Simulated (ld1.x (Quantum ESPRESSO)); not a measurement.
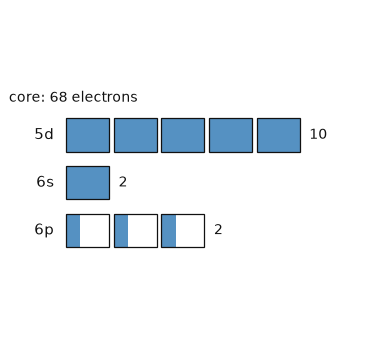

Figure 1. The valence shells of the reference configuration: a box for each of the 2l + 1 orbitals, shaded by the share of the shell that is filled, with the electron count at the right. The shells are those of the unaltered input.

Pseudopotential generation, with input and output: Pb

Lead (Pb, Z = 82), core [Xe] 4f14, reference valence 5d10 6s2 6p2, valence charge 14. (This line and the method describe the unaltered input from which the odd one was made.) Level asked for: TM potential, PBEsol, scalar-relativistic, made with ld1.x (Quantum ESPRESSO) 7.5.

### Input
```
 &input
   title='Pb', zed=82., rel=1, dft='PBESOL', iswitch=3,
   config='[Xe] 4f14 5d10 6s2 6p2',
   nld=3, rlderiv=3.15, eminld=-4.0, emaxld=5.0, deld=0.02
 /
 &inputp
   pseudotype=2, tm=.true., lloc=0, rcloc=2.05,
   nlcc=.true., new_core_ps=.true., rcore=1.85,
   file_pseudopw='Pb.UPF', file_wfcaegen='ae.wfc', file_wfcncgen='nc.wfc', file_beta='beta', file_chi='chi'
 /
3
6S  1  0   2.00   0.00  2.05  2.05  0.0
6P  2  1   2.00   0.00  2.90  2.90  0.0
5D  3  2  10.00   0.00  2.10  2.10  0.0
 &test
   configts(1)='5d10 6s2 6p2'
 /
```

Run as:
```bash
ld1.x < Pb.in > Pb.out
```

### Log
```
     Program LD1 v.7.5

 %%%%%%%%%%%%%%%%%%%%%%%%%%%%%%%%%%%%%%%%%%%%%%%%%%%%%%%%%%%%%%%%%%%%%%%%%%%%%%
     Error in routine ld1_setup (3):
     mismatch between lloc and l of the wavefunction chosen for local potential
 %%%%%%%%%%%%%%%%%%%%%%%%%%%%%%%%%%%%%%%%%%%%%%%%%%%%%%%%%%%%%%%%%%%%%%%%%%%%%%

     stopping ...
```

### What the run reported

- outcome: refused by the program
- hardware: 1 CPU thread, shared host

### Diagnosis

One thing in this input was made wrong on purpose: lloc set to 0 without reordering the list of waves. The generator stopped with the message “ld1_setup: mismatch between lloc and l of the wavefunction chosen for local potential”.

The run behind this lasted 0.02 s of wall time on one thread (processor not recorded).
